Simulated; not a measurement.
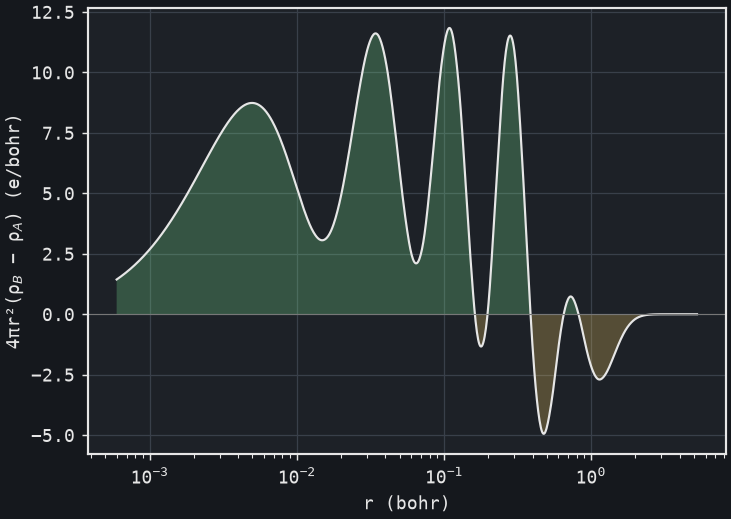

Two nuclei with the same 73 electrons, [Xe] 4f14 5d5, were computed: Fr¹⁴⁺; Po¹¹⁺. Level of theory: scalar-relativistic Kohn-Sham, LDA (Slater exchange, Perdew-Wang correlation), spin-unpolarised, spherical densities, point nucleus. Computed with the in-house radial solver.

The plot shows the radial density of run B less that of run A; on the logarithmic r axis, areas aren't charges.

**Assign A and B and describe the change of the density.**

A is Po¹¹⁺; B is Fr¹⁴⁺. B holds 2.5 electrons more than A where the difference is positive (most at r = 0.11 bohr) and 2.5 electrons fewer where it is negative (most at r = 0.48 bohr), with no net change. The larger nuclear charge draws every shell in.

Run times: two timed runs behind this took 0.14 s of wall time each, on one thread (processor not recorded).
